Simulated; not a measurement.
InH3O2BrCl: several calculations on one system

Part 1: Relaxation

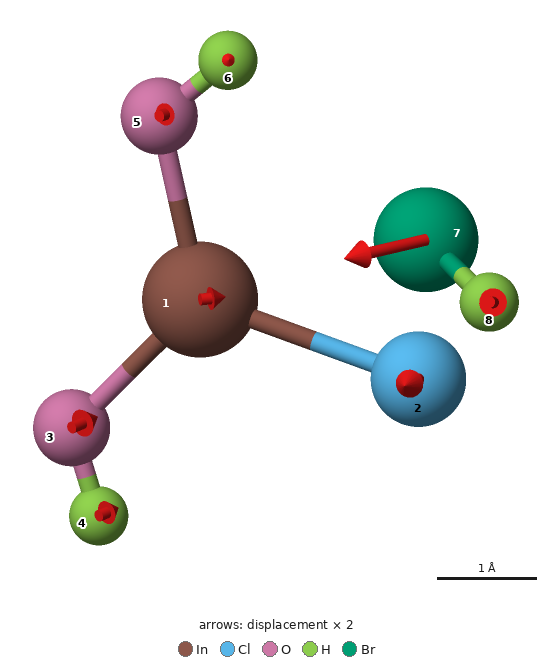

This is a relaxation of InH3O2BrCl. The starting structure is drawn; red arrows show the displacements, magnified 2 times. The two geometries are superimposed by the best rigid fit.

Style: ball-and-stick. Shown at a tilt.

The run was meant to prepare an end point of a later path (reaction) calculation, from a guessed geometry; whether the relaxed structure still is that end point isn't judged here.

Level of theory: RHF/def2-SVP.

Input
```yaml
crystal:
  periodic: [false, false, false]
  atoms:
    - { symbol: In, position_ang: [-0.00856, -0.398798, -0.195897] }
    - { symbol: Cl, position_ang: [0.116691, -0.514555, 2.219676] }
    - { symbol: O, position_ang: [1.666847, -0.526997, -1.196349] }
    - { symbol: H, position_ang: [2.479338, -0.586958, -0.718216] }
    - { symbol: O, position_ang: [-1.7842, -0.371425, -1.013743] }
    - { symbol: H, position_ang: [-2.541387, -0.28914, -0.454276] }
    - { symbol: Br, position_ang: [0.007795, 3.150916, 1.208051] }
    - { symbol: H, position_ang: [0.057876, 2.057556, 2.220253] }
basis:
  gaussian: { orbitals: def2-SVP }
hamiltonian:
  xc: hf
relax:
  f_tol: 0.03
  max_steps: 50
```

Launched with:
```bash
dft run input.yaml --threads 2 --pin off --max-ram 3072MiB --backend cpu --events-out ev --progress --plain --runs-dir out
```

### Which element moves most?

Bromine: up to 0.50 Å, against 0.33 Å for chlorine.

### What happened in the run?

The energy falls by 15.4 kJ/mol in 7 accepted moves (8 points after the start). The largest force component goes from 1.4 to 0.011 eV/Å. The line search rejected the trial step at point 5 of the run, counted from 0. The atom that moves furthest after the best rigid fit is Br7 (0.50 Å). By element the largest moves are Br 0.50 Å, Cl 0.33 Å, H 0.23 Å, O 0.21 Å, In 0.14 Å. Among the contacts that change: In1–Br7 3.817 → 3.235 Å, Br7–H8 1.491 → 1.412 Å, In1–Cl2 2.422 → 2.371 Å, In1–O3 1.956 → 1.963 Å. Bond angles that change, for instance: O3–In1–O5 124.4° → 121.5°. The run took 33 s on 2 threads of Arm Neoverse V1, with other jobs on the host, peak memory 0.31 GiB.

Limits of the set-up: the start holds two separate molecules, 2.6 Å apart at their closest, whose relative position is a soft coordinate and is computed without a dispersion correction; Hartree-Fock leaves out electron correlation.

Part 2: Relaxation

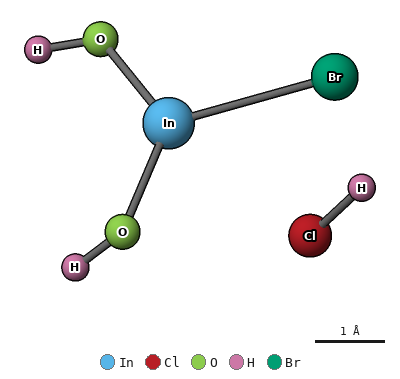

This is the input geometry for a relaxation of InH$_{3}$O$_{2}$BrCl. Style: ball-and-stick. Shown at a tilt.

The run was meant to prepare an end point of a later path (reaction) calculation, from a guessed geometry; whether the relaxed structure still is that end point isn't judged here.

Computed with RHF/def2-SVP.

Input
```yaml
crystal:
  periodic: [false, false, false]
  atoms:
    - { symbol: In, position_ang: [0.025513, 0.585399, -0.462702] }
    - { symbol: Cl, position_ang: [-0.027999, 0.052998, 3.132038] }
    - { symbol: O, position_ang: [1.756119, -0.229093, -0.903952] }
    - { symbol: H, position_ang: [1.788335, -1.055529, -1.360986] }
    - { symbol: O, position_ang: [-1.768385, -0.092838, -0.889882] }
    - { symbol: H, position_ang: [-1.937012, -1.023194, -0.929324] }
    - { symbol: Br, position_ang: [0.13053, 2.933659, 0.617308] }
    - { symbol: H, position_ang: [0.027299, 1.349198, 2.866999] }
basis:
  gaussian: { orbitals: def2-SVP }
hamiltonian:
  xc: hf
relax:
  f_tol: 0.03
  max_steps: 50
output:
  orbitals: {}
```

Command:
```bash
dft run input.yaml --threads 2 --pin off --max-ram 3072MiB --backend cpu --events-out ev --progress --plain --runs-dir out
```

Q: What does the optimiser find from here?

A: The atom that moves furthest after the best rigid fit is Cl2 (0.50 Å). By element the largest moves are Cl 0.50 Å, Br 0.28 Å, H 0.23 Å, O 0.19 Å, In 0.18 Å. Near-neighbour distances that change, for instance: In1–Cl2 3.634 → 3.035 Å, In1–Br7 2.587 → 2.488 Å, Cl2–H8 1.324 → 1.277 Å, In1–O3 1.963 → 1.972 Å. Bond angles that change, for instance: O3–In1–O5 127.8° → 124.1°. Among other motions, torsion angles change about In1–O5 by about 25°. The energy falls by 4.45 kcal/mol in 7 accepted moves (9 points after the start). Largest force component: 1.4 eV/Å at the start, 0.0027 eV/Å at the end. The line search rejected the trial steps at points 3, 8 of the run, counted from 0. Cost: 36 s on 2 threads of Arm Neoverse V1, with other jobs on the host, peak memory 0.31 GiB.

History of the run:

```json
{"step": "0", "E − E(0), kcal/mol": "0.00", "largest force component, eV/Å": "1.4097", "note": ""}
{"step": "1", "E − E(0), kcal/mol": "-1.90", "largest force component, eV/Å": "1.2688", "note": ""}
{"step": "2", "E − E(0), kcal/mol": "-3.25", "largest force component, eV/Å": "1.4019", "note": ""}
{"step": "3", "E − E(0), kcal/mol": "-3.01", "largest force component, eV/Å": "1.4604", "note": "rejected"}
{"step": "4", "E − E(0), kcal/mol": "-3.75", "largest force component, eV/Å": "1.2059", "note": ""}
{"step": "5", "E − E(0), kcal/mol": "-4.39", "largest force component, eV/Å": "0.1400", "note": ""}
{"step": "6", "E − E(0), kcal/mol": "-4.43", "largest force component, eV/Å": "0.0437", "note": ""}
{"step": "7", "E − E(0), kcal/mol": "-4.44", "largest force component, eV/Å": "0.0532", "note": ""}
{"step": "8", "E − E(0), kcal/mol": "-4.43", "largest force component, eV/Å": "0.1132", "note": "rejected"}
{"step": "9", "E − E(0), kcal/mol": "-4.45", "largest force component, eV/Å": "0.0027", "note": ""}
```

Final geometry:

```xyz
8

In    0.0042    0.6643   -0.3009
Cl    0.0498   -0.0406    2.6511
O     1.7079   -0.2083   -0.7756
H     1.7134   -1.0764   -1.1464
O    -1.7736   -0.0918   -0.6979
H    -1.8587   -0.9818   -1.0008
Br    0.0932    3.0591    0.3681
H     0.0581    1.1960    2.9718
```

After the run, drawn alike:

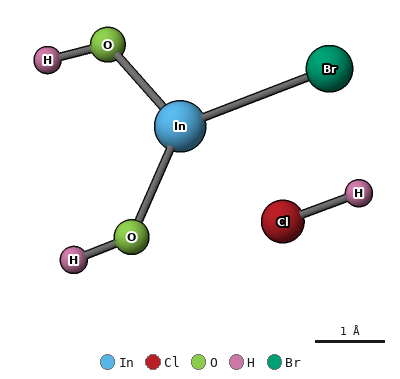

Limits of the set-up: the start holds two separate molecules, 2.8 Å apart at their closest, whose relative position is a soft coordinate and is computed without a dispersion correction; Hartree-Fock leaves out electron correlation.

Part 3: Path

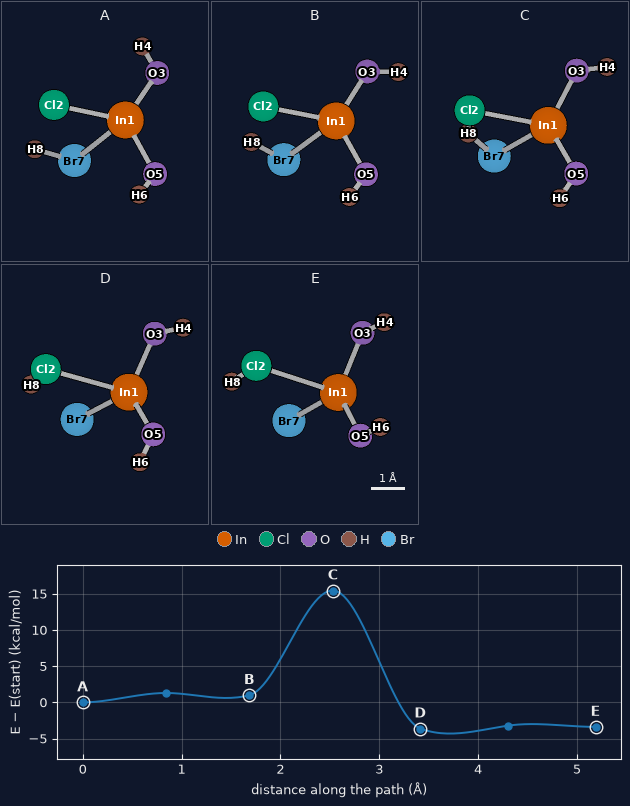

A search for the minimum-energy path of InH$_{3}$O$_{2}$BrCl, made up at the start of InH2O2Cl and HBr by the nudged elastic band. Images are numbered from 0 (start) to 6 (end). Frames A to E are images 0, 2, 3, 4, 6. Style: ball-and-stick. Shown at a tilt.

The calculation used RHF/def2-SVP. Run with 5 movable images; climbing image; force threshold 0.03 eV/Å; iteration limit 60; starting path through a guess of the saddle point.

### Read off the barrier and say what moves.

Forward barrier 15.5 kcal/mol, backward barrier 18.8 kcal/mol, with image 3 at the top; the reaction energy is −3.4 kcal/mol. Image 4 lies below both ends, at −3.6 kcal/mol, which points to an intermediate minimum that so few images don't resolve. The path has more than one stage, and so few images may leave a stage unresolved. Breaking: Br7–H8 (1.41 → 1.68 at the top → 3.20 Å). Forming: Cl2–H8 (3.12 → 1.62 at the top → 1.28 Å). The band converged in 17 iterations. The largest component of the band force went from 13 to 0.025 eV/Å. The climbing image converged on the top of the path. Its vibrational analysis gives one imaginary mode (1205i cm⁻¹), as a transition state must have.

Limits of the set-up: Hartree-Fock leaves out electron correlation.

Cost: 4.6 min on 2 threads of Arm Neoverse V1 (shared host), peak memory 0.32 GiB.
